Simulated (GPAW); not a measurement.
## Work function of RhCl3 monolayer at several levels

Aim: the work function of both faces of RhCl3 monolayer, and its spread over functionals and bases. Where a layer proves gapped, the work function hangs on where the smearing puts the Fermi level, and the band edges take its place.

Program: GPAW 26.7.0. Level of theory: GPAW, PAW setups; layer in a repeated cell with vacuum, relaxation of atoms and in-plane cell, in the first sound run; inputs show where later runs differ. Results are calculated unless marked as measured.

### Step 1. The starting structure

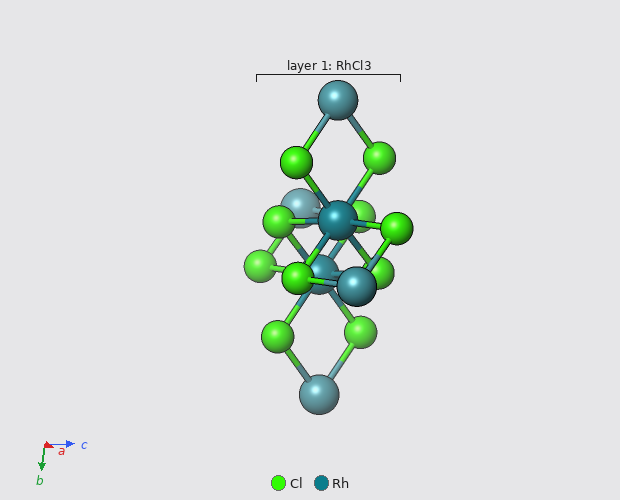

The cell as given, from the side, with the c axis across the page (chlorine green, rhodium blue). Some periodic images of atoms are drawn too.

The cell holds 8 atoms: 6 Cl and 2 Rh. Its edges and angles: a = 6.052 Å, b = 6.052 Å, c = 18.759 Å, α = 90.0°, β = 90.0°, γ = 120.0°. Vacuum lies along c.

### Step 2. Relaxation

Forces are removed first; all later runs use this geometry.

File run.py:

```python
import json
import numpy as np
from ase import Atoms
from ase.filters import FrechetCellFilter
from ase.optimize import BFGS
from gpaw import GPAW, PW

slab = Atoms(
    ['Cl', 'Cl', 'Cl', 'Rh', 'Rh', 'Cl', 'Cl', 'Cl'],
    positions=[
        [3.87296, 0.00000, 8.00000],
        [-1.93648, 3.35408, 8.00000],
        [1.08927, 1.88667, 8.00000],
        [-0.00000, 3.49384, 9.37974],
        [3.02575, 1.74692, 9.37974],
        [2.17854, 0.00000, 10.75948],
        [-1.08927, 1.88667, 10.75948],
        [1.93648, 3.35408, 10.75948]],
    cell=[[6.0515, 0.0, 0.0], [-3.02575, 5.24075, 0.0], [0.0, 0.0, 18.7595]],
    pbc=[True, True, True])

slab.calc = GPAW(mode=PW(600), xc='PBE', kpts={'size': (6, 6, 1), 'gamma': True},
                 occupations={'name': 'fermi-dirac', 'width': 0.05}, nbands='160%',
                 convergence={'density': 1e-05}, maxiter=200,
                 symmetry={'tolerance': 1e-3}, txt='slab.txt')
result = {}
# The in-plane cell is free; stress needs a cell that repeats along all three vectors
path = []
opt = BFGS(FrechetCellFilter(slab, mask=[1, 1, 0, 0, 0, 1]), maxstep=0.2)
opt.attach(lambda: path.append((slab.get_potential_energy(), slab.positions.tolist(), slab.get_forces().tolist())))
result['relaxed'] = bool(opt.run(fmax=0.02, steps=45))
result['path'] = path
result['cell'] = slab.cell.tolist()
print('in-plane lattice', slab.cell.cellpar().round(4)[[0, 1, 5]])
energy = slab.get_potential_energy()
fermi = slab.calc.get_fermi_level()
v = slab.calc.get_electrostatic_potential().mean((0, 1)) - fermi
n = slab.calc.get_pseudo_density().mean((0, 1))
L = slab.cell[2, 2]
z = np.arange(len(v)) * L / len(v)
low, high = slab.positions[:, 2].min(), slab.positions[:, 2].max()
below, above = np.interp([low - 5.8, high + 5.8], z, v)
slopes = [np.interp(x, z, np.gradient(v, z)) for x in (low - 5.8, high + 5.8)]
eps = np.array([[slab.calc.get_eigenvalues(k, s) for k in range(len(slab.calc.get_ibz_k_points()))]
                for s in range(slab.calc.get_number_of_spins())]) - fermi
top, bottom = eps[eps < 0].max(), eps[eps > 0].min()
dipole = slab.get_dipole_moment()[2]
print(f'energy {energy:.4f} eV, Fermi level {fermi:.4f} eV, dipole {dipole:.5f} e A')
print(f'potential 5.8 A off the faces, from the Fermi level: lower {below:.4f} eV, upper {above:.4f} eV')
print(f'slope of the potential there: lower {slopes[0]:.5f}, upper {slopes[1]:.5f} eV/A')
print(f'nearest levels on the mesh: {top:.4f} and {bottom:.4f} eV')
print('magnetic moment', round(slab.get_magnetic_moment(), 3))
result.update(energy=energy, fermi=fermi, dipole=dipole, below=below, above=above, slopes=slopes, edges=[top, bottom],
              z=z.tolist(), v=v.tolist(), n=n.tolist(), positions=slab.positions.tolist(),
              forces=slab.get_forces(apply_constraint=False).tolist(), moments=slab.get_magnetic_moments().tolist())
json.dump(result, open('result.json', 'w'))
```

Launch:

```console
OMP_NUM_THREADS=1 OPENBLAS_NUM_THREADS=1 python run.py
```

The log of the run:

```text
Step          Energy          fmax
BFGS:    0      -30.398848        0.321656
BFGS:    1      -30.407285        0.289039
BFGS:    2      -30.443543        0.175990
BFGS:    3      -30.446805        0.162339
BFGS:    4      -30.464337        0.030924
BFGS:    5      -30.464380        0.031753
BFGS:    6      -30.464680        0.030737
BFGS:    7      -30.465037        0.026081
BFGS:    8      -30.465850        0.008636
in-plane lattice [  6.0825   6.0825 120.    ]
energy -30.4658 eV, Fermi level -2.9760 eV, dipole -0.00048 e A
potential 5.8 A off the faces, from the Fermi level: lower 5.7964 eV, upper 5.7972 eV
slope of the potential there: lower -0.00018, upper -0.00017 eV/A
nearest levels on the mesh: -0.7842 and 0.8374 eV
magnetic moment 0.0
```

Elapsed: 33 min, on 1 thread of Intel Xeon Platinum 8259CL at 2.50GHz (Skylake/Cascade Lake), shared host; peak memory 0.87 GiB.

This run has no spin polarisation, although Rh can carry a moment.

This step gave:

| Item | Value |
| --- | --- |
| dipole along the normal | -4.85e-4 e·Å |
| levels nearest the Fermi level on the mesh | -0.7842, 0.8374 eV from the Fermi level |

The electrostatic potential energy of an electron (without an applied field's), less the Fermi level, planar mean by z:

```
z (Å)  electrostatic potential energy of an electron (without an applied field's), less the Fermi level, planar mean (eV)
    0                                                                                                                5.80
    2                                                                                                                5.80
    4                                                                                                                5.80
    6                                                                                                                5.75
    8                                                                                                               -13.8
   10                                                                                                               -3.38
   12                                                                                                                5.28
   14                                                                                                                5.80
   16                                                                                                                5.80
   18                                                                                                                5.80
```

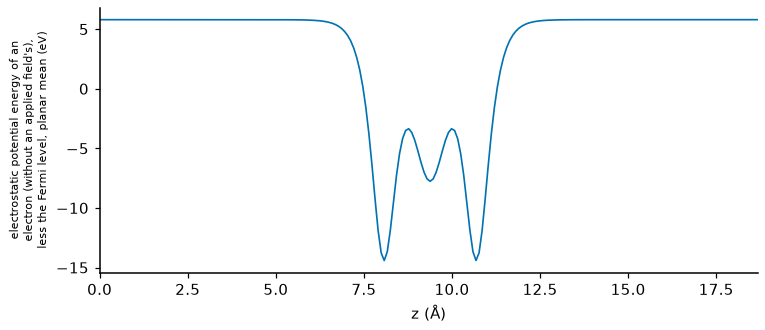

Electrostatic potential energy of an electron (without an applied field's), less the Fermi level, planar mean, plotted against z.

Table of pseudo valence density, planar mean by z:

```csv
z (Å),"pseudo valence density, planar mean (e/Å³)"
4,4.0e-6
6,0.00256
8,0.422
10,0.462
12,0.0332
14,4.5e-5
```

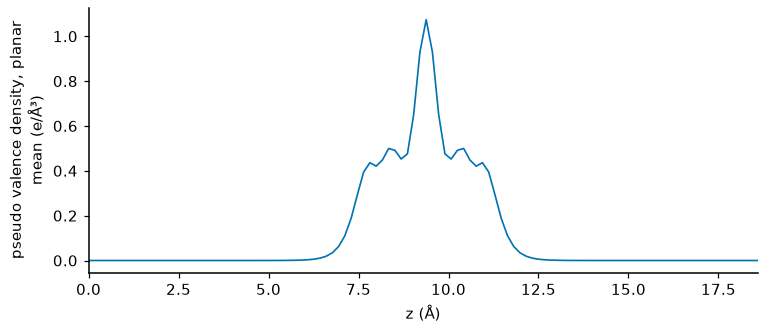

Pseudo valence density, planar mean against z.

The relaxation lowered the energy of the cell by 0.0670 eV (energies extrapolated to zero smearing; the optimiser's log prints free energies). The largest force left on a free atom is 0.0086 eV/Å.

### Step 3. Plane waves, PBE

The work function is the vacuum plateau of the electrostatic potential less the Fermi level; a dipole layer lets the two faces have plateaus of their own.

This step: GPAW, PAW setups; slab in vacuum (GPAW 26.7.0).

The cell differs from the one that the last finished run ended in (c 18.759 → 18.634 Å).

File run.py:

```python
import json
import numpy as np
from ase import Atoms
from gpaw import GPAW, PW

slab = Atoms(
    ['Cl', 'Cl', 'Cl', 'Rh', 'Rh', 'Cl', 'Cl', 'Cl'],
    positions=[
        [3.93010, 0.00000, 8.00000],
        [-1.96505, 3.40356, 8.00000],
        [1.07619, 1.86401, 8.00000],
        [0.00000, 3.51172, 9.31714],
        [3.04124, 1.75586, 9.31714],
        [2.15238, 0.00000, 10.63428],
        [-1.07619, 1.86401, 10.63428],
        [1.96505, 3.40356, 10.63428]],
    cell=[[6.08247, 0.0, 0.0], [-3.04124, 5.26757, 0.0], [0.0, 0.0, 18.6343]],
    pbc=[True, True, False])

slab.calc = GPAW(mode=PW(400), xc='PBE', kpts={'size': (6, 6, 1), 'gamma': True},
                 occupations={'name': 'fermi-dirac', 'width': 0.05}, nbands='160%',
                 convergence={'density': 1e-05}, maxiter=200,
                 poissonsolver={'dipolelayer': 'xy'},
                 symmetry={'tolerance': 1e-3}, txt='slab.txt')
result = {}
energy = slab.get_potential_energy()
fermi = slab.calc.get_fermi_level()
v = slab.calc.get_electrostatic_potential().mean((0, 1)) - fermi
n = slab.calc.get_pseudo_density().mean((0, 1))
L = slab.cell[2, 2]
z = np.arange(len(v)) * L / len(v)
low, high = slab.positions[:, 2].min(), slab.positions[:, 2].max()
below, above = np.interp([low - 5.8, high + 5.8], z, v)
slopes = [np.interp(x, z, np.gradient(v, z)) for x in (low - 5.8, high + 5.8)]
eps = np.array([[slab.calc.get_eigenvalues(k, s) for k in range(len(slab.calc.get_ibz_k_points()))]
                for s in range(slab.calc.get_number_of_spins())]) - fermi
top, bottom = eps[eps < 0].max(), eps[eps > 0].min()
dipole = slab.get_dipole_moment()[2]
print(f'energy {energy:.4f} eV, Fermi level {fermi:.4f} eV, dipole {dipole:.5f} e A')
print(f'potential 5.8 A off the faces, from the Fermi level: lower {below:.4f} eV, upper {above:.4f} eV')
print(f'slope of the potential there: lower {slopes[0]:.5f}, upper {slopes[1]:.5f} eV/A')
print(f'nearest levels on the mesh: {top:.4f} and {bottom:.4f} eV')
print('magnetic moment', round(slab.get_magnetic_moment(), 3))
result.update(energy=energy, fermi=fermi, dipole=dipole, below=below, above=above, slopes=slopes, edges=[top, bottom],
              z=z.tolist(), v=v.tolist(), n=n.tolist(), positions=slab.positions.tolist(),
              forces=slab.get_forces(apply_constraint=False).tolist(), moments=slab.get_magnetic_moments().tolist())
json.dump(result, open('result.json', 'w'))
```

The log of the run:

```text
energy -30.2099 eV, Fermi level -2.9568 eV, dipole -0.00052 e A
potential 5.8 A off the faces, from the Fermi level: lower 5.7955 eV, upper 5.7987 eV
slope of the potential there: lower -0.00001, upper 0.00001 eV/A
nearest levels on the mesh: -0.7847 and 0.8377 eV
magnetic moment 0.0
```

Wall time 2.4 min (1 thread); peak memory 0.37 GiB.

This step gave:

| Quantity | Value |
| --- | --- |
| dipole along the normal | -5.19e-4 e·Å |
| levels nearest the Fermi level on the mesh | -0.7847, 0.8377 eV from the Fermi level |
| upper work function | 5.799 eV |
| lower work function | 5.795 eV |
| upper ionisation energy | 6.583 eV |

The electrostatic potential energy of an electron (without an applied field's), less the Fermi level, planar mean by z:

| z (Å) | electrostatic potential energy of an electron (without an applied field's), less the Fermi level, planar mean (eV) |
| --- | --- |
| 0 | 5.80 |
| 2 | 5.80 |
| 4 | 5.80 |
| 6 | 5.74 |
| 8 | -14.2 |
| 10 | -3.54 |
| 12 | 5.38 |
| 14 | 5.80 |
| 16 | 5.80 |
| 18 | 5.80 |

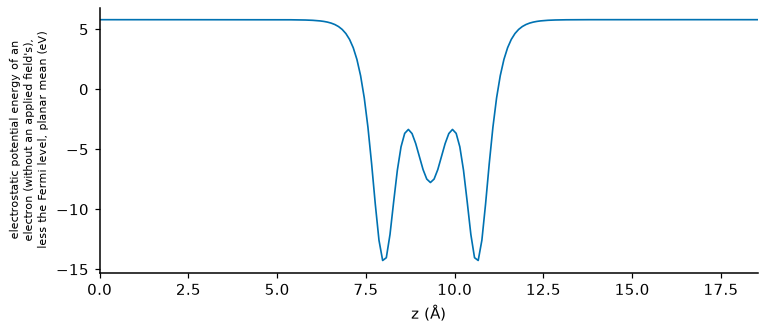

Electrostatic potential energy of an electron (without an applied field's), less the Fermi level, planar mean against z.

The pseudo valence density, planar mean by z:

```
z (Å)  pseudo valence density, planar mean (e/Å³)
    4                                      5.9e-6
    5                                      1.2e-4
    6                                     0.00304
    7                                      0.0943
    8                                       0.435
    9                                       0.710
   10                                       0.459
   11                                       0.411
   12                                      0.0268
   13                                      9.4e-4
   14                                      3.6e-5
```

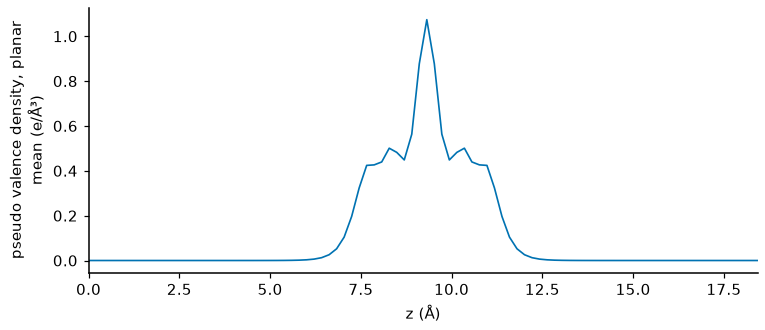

Pseudo valence density, planar mean, plotted against z.

The layer is gapped, so the Fermi level lies somewhere inside the gap, set by smearing and numerics, and these work functions are no property of the material; the band edges below the vacuum level are. The potential is flat to 1.4e-5 eV/Å where it is read, so the vacuum is wide enough.

### Step 4. Self-consistent run: xc = "LDA"

The same geometry under LDA, to see how far the functional moves the levels against the vacuum.

Changes to run.py since step 3:

```diff
@@ -19,3 +19,3 @@
 
-slab.calc = GPAW(mode=PW(400), xc='PBE', kpts={'size': (6, 6, 1), 'gamma': True},
+slab.calc = GPAW(mode=PW(400), xc='LDA', kpts={'size': (6, 6, 1), 'gamma': True},
                  occupations={'name': 'fermi-dirac', 'width': 0.05}, nbands='160%',
```

The log of the run:

```text
energy -35.5259 eV, Fermi level -3.1726 eV, dipole -0.00052 e A
potential 5.8 A off the faces, from the Fermi level: lower 6.0075 eV, upper 6.0107 eV
slope of the potential there: lower -0.00001, upper 0.00001 eV/A
nearest levels on the mesh: -0.7339 and 0.7831 eV
magnetic moment 0.0
```

Run time: 2.7 min. Hardware: 1 thread; peak memory 0.36 GiB.

Numbers from this step:

* dipole along the normal: -5.17e-4 e·Å
* levels nearest the Fermi level on the mesh: -0.7339, 0.7831 eV from the Fermi level
* upper work function: 6.011 eV
* lower work function: 6.007 eV
* upper ionisation energy: 6.745 eV

Electrostatic potential energy of an electron (without an applied field's), less the Fermi level, planar mean against z:

```csv
z (Å),"electrostatic potential energy of an electron (without an applied field's), less the Fermi level, planar mean (eV)"
0,6.01
2,6.01
4,6.01
6,5.96
8,-14.0
10,-3.28
12,5.59
14,6.01
16,6.01
18,6.01
```

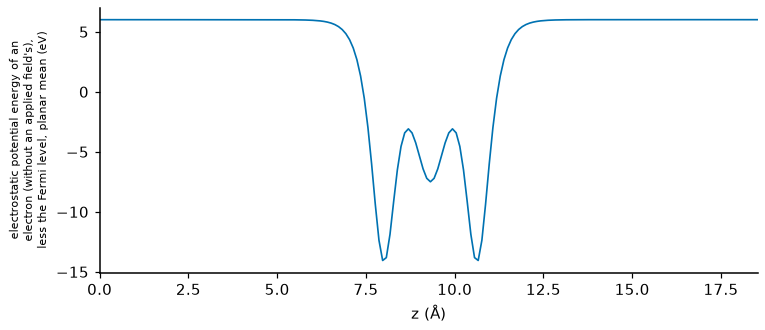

Electrostatic potential energy of an electron (without an applied field's), less the Fermi level, planar mean against z.

Pseudo valence density, planar mean against z:

```csv
z (Å),"pseudo valence density, planar mean (e/Å³)"
4,5.5e-6
5,1.1e-4
6,0.00307
7,0.0944
8,0.435
9,0.711
10,0.459
11,0.410
12,0.0273
13,9.3e-4
14,3.4e-5
```

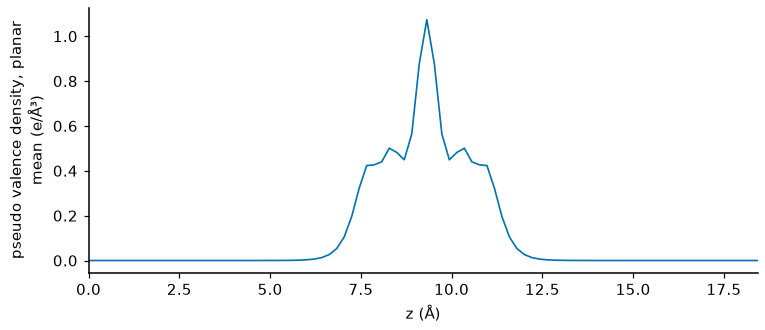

Pseudo valence density, planar mean, plotted against z.

Force by atom:

```csv
atom,x (eV/Å),y (eV/Å),z (eV/Å),size
Cl1,-0.330,0.000,0.659,0.737
Cl2,0.165,-0.286,0.659,0.737
Cl3,0.165,0.286,0.659,0.737
Rh4,0.000,0.000,0.000,0.000
Rh5,0.000,0.000,0.000,0.000
Cl6,0.330,0.000,-0.659,0.737
Cl7,-0.165,0.286,-0.659,0.737
Cl8,-0.165,-0.286,-0.659,0.737
```

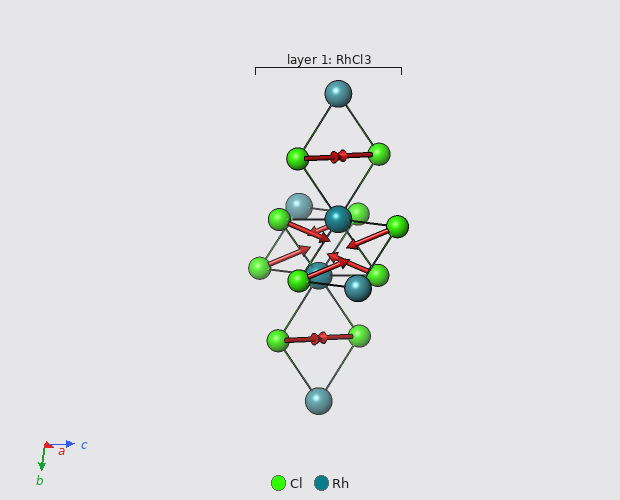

Force as arrows, the longest 0.737 eV/Å. Some periodic images of atoms are drawn too.

The highest filled level lies 0.734 eV under the Fermi level, so the ionisation energy from the upper face is 6.011 + 0.734 = 6.745 eV, against 6.583 eV in the base run.

### Step 5. Self-consistent run: xc = "revPBE"

The same geometry under revPBE, to see how far the functional moves the levels against the vacuum.

Changes to run.py since step 4:

```diff
@@ -19,3 +19,3 @@
 
-slab.calc = GPAW(mode=PW(400), xc='LDA', kpts={'size': (6, 6, 1), 'gamma': True},
+slab.calc = GPAW(mode=PW(400), xc='revPBE', kpts={'size': (6, 6, 1), 'gamma': True},
                  occupations={'name': 'fermi-dirac', 'width': 0.05}, nbands='160%',
```

The log of the run:

```text
energy -27.8847 eV, Fermi level -2.8714 eV, dipole -0.00052 e A
potential 5.8 A off the faces, from the Fermi level: lower 5.7046 eV, upper 5.7078 eV
slope of the potential there: lower -0.00001, upper 0.00001 eV/A
nearest levels on the mesh: -0.7960 and 0.8508 eV
magnetic moment 0.0
```

Run time: 2.8 min. Hardware: 1 thread; peak memory 0.37 GiB.

This step gave:

```yaml
dipole_along_the_normal: -5.19e-4 e·Å
levels_nearest_the_fermi_level_on_the_mesh: -0.7960, 0.8508 eV from the Fermi level
upper_work_function: 5.708 eV
lower_work_function: 5.705 eV
upper_ionisation_energy: 6.504 eV
```

Table of electrostatic potential energy of an electron (without an applied field's), less the Fermi level, planar mean by z:

```
z (Å)  electrostatic potential energy of an electron (without an applied field's), less the Fermi level, planar mean (eV)
    0                                                                                                                5.71
    1                                                                                                                5.70
    2                                                                                                                5.70
    3                                                                                                                5.70
    4                                                                                                                5.70
    5                                                                                                                5.70
    6                                                                                                                5.65
    7                                                                                                                4.26
    8                                                                                                               -14.3
    9                                                                                                               -5.62
   10                                                                                                               -3.61
   11                                                                                                               -5.50
   12                                                                                                                5.29
   13                                                                                                                5.69
   14                                                                                                                5.71
   15                                                                                                                5.71
   16                                                                                                                5.71
   17                                                                                                                5.71
   18                                                                                                                5.71
```

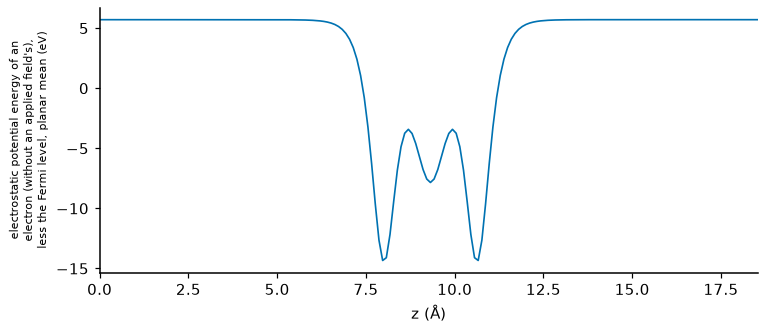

Electrostatic potential energy of an electron (without an applied field's), less the Fermi level, planar mean, plotted against z.

The highest filled level lies 0.796 eV under the Fermi level, so the ionisation energy from the upper face is 5.708 + 0.796 = 6.504 eV, against 6.583 eV in the base run.

### Step 6. OptPBE vdW: xc = "optPBE-vdW"

The same geometry under optPBE-vdW, to see how far the functional moves the levels against the vacuum (the van der Waals functionals take revPBE setups).

Changes to run.py since step 5:

```diff
@@ -19,3 +19,3 @@
 
-slab.calc = GPAW(mode=PW(400), xc='revPBE', kpts={'size': (6, 6, 1), 'gamma': True},
+slab.calc = GPAW(mode=PW(400), xc='optPBE-vdW', kpts={'size': (6, 6, 1), 'gamma': True},
                  occupations={'name': 'fermi-dirac', 'width': 0.05}, nbands='160%',
```

The log of the run:

```text
energy -92.6323 eV, Fermi level -3.1709 eV, dipole -0.00052 e A
potential 5.8 A off the faces, from the Fermi level: lower 6.0483 eV, upper 6.0515 eV
slope of the potential there: lower -0.00001, upper 0.00001 eV/A
nearest levels on the mesh: -0.7968 and 0.8500 eV
magnetic moment 0.0
```

Elapsed: 3.7 min, on 1 thread; peak memory 0.76 GiB.

Numbers from this step:

| Property | Result |
| --- | --- |
| levels nearest the Fermi level on the mesh | -0.7968, 0.8500 eV from the Fermi level |
| upper work function | 6.052 eV |
| lower work function | 6.048 eV |
| upper ionisation energy | 6.848 eV |

Table of electrostatic potential energy of an electron (without an applied field's), less the Fermi level, planar mean by z:

| z (Å) | electrostatic potential energy of an electron (without an applied field's), less the Fermi level, planar mean (eV) |
| --- | --- |
| 0 | 6.05 |
| 1 | 6.05 |
| 2 | 6.05 |
| 3 | 6.05 |
| 4 | 6.05 |
| 5 | 6.05 |
| 6 | 5.99 |
| 7 | 4.52 |
| 8 | -14.1 |
| 9 | -5.47 |
| 10 | -3.46 |
| 11 | -5.30 |
| 12 | 5.60 |
| 13 | 6.03 |
| 14 | 6.05 |
| 15 | 6.05 |
| 16 | 6.05 |
| 17 | 6.05 |
| 18 | 6.05 |

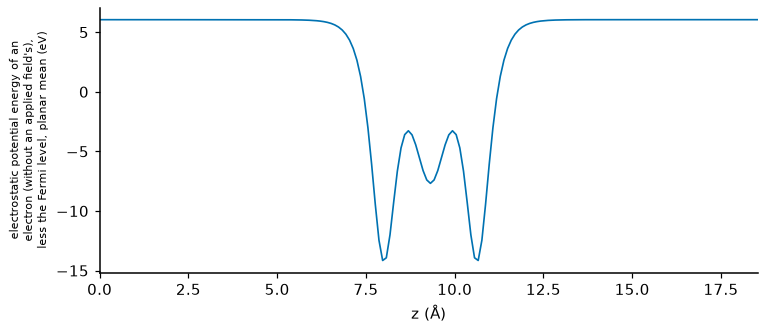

Electrostatic potential energy of an electron (without an applied field's), less the Fermi level, planar mean against z.

The highest filled level lies 0.797 eV under the Fermi level, so the ionisation energy from the upper face is 6.052 + 0.797 = 6.848 eV, against 6.583 eV in the base run.

[end of part 1 of 2]

[Logs are printed without paths, hosts, clocks, repeated set-up lines and the standing remarks that a program may print on its own settings, such as how far it seeks lower states.]

[Hosts, paths, dates, database ids (printed as entryN), source tags and the programs' standing remarks are cut or masked in the printed files.]
